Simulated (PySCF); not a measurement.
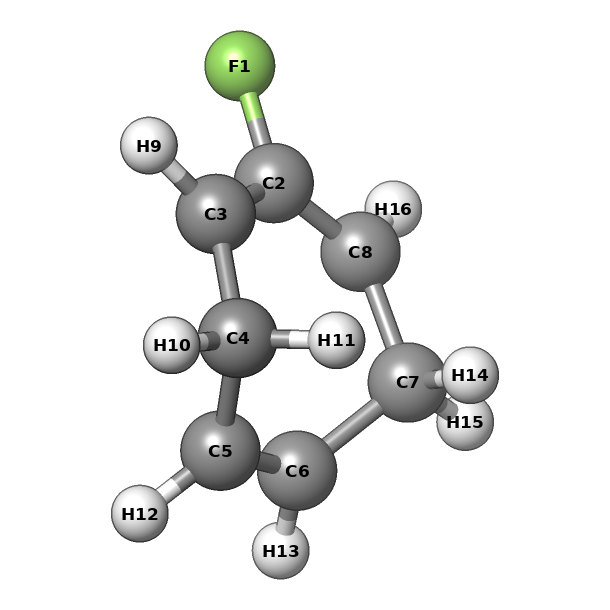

State: neutral, doublet. The geometry was computed by an optimisation with GFN2-xTB. No frequency run is at hand to confirm it as a minimum. Method: UKS B3LYP, pcH-1 on C F H, non-relativistic (PySCF 2.14.0). Fermi-contact and spin-dipolar terms alone, no spin-orbit part.

**Which nucleus has the largest dipolar (anisotropic) hyperfine coupling?**

13C at C3, C8: principal values −50.6, −48.9, 99.6 MHz.

List the isotropic and dipolar parts for the nuclei with the largest dipolar parts, one of each equivalent set.

```json
{"atom": "C3", "isotope": "13C", "a_iso (MHz)": "54.9", "dipolar part (MHz)": "−50.6, −48.9, 99.6"}
{"atom": "F1", "isotope": "19F", "a_iso (MHz)": "−31.3", "dipolar part (MHz)": "−75.6, 27.3, 48.3"}
{"atom": "C2", "isotope": "13C", "a_iso (MHz)": "−54.0", "dipolar part (MHz)": "−30.7, 12.6, 18.1"}
{"atom": "H9", "isotope": "1H", "a_iso (MHz)": "−40.9", "dipolar part (MHz)": "−24.4, −0.2, 24.6"}
{"atom": "H10", "isotope": "1H", "a_iso (MHz)": "4.1", "dipolar part (MHz)": "−2.8, −2.7, 5.5"}
{"atom": "H11", "isotope": "1H", "a_iso (MHz)": "92.4", "dipolar part (MHz)": "−3.5, −1.6, 5.2"}
{"atom": "C5", "isotope": "13C", "a_iso (MHz)": "24.0", "dipolar part (MHz)": "−2.3, −2.0, 4.4"}
{"atom": "H12", "isotope": "1H", "a_iso (MHz)": "7.9", "dipolar part (MHz)": "−2.0, −1.4, 3.4"}
```

The PySCF run behind this (16 atoms in its input) took 72 s of wall time on one thread of Arm Neoverse V2, with a peak memory of 1 GiB. The host was shared with other jobs, which can slow a run.
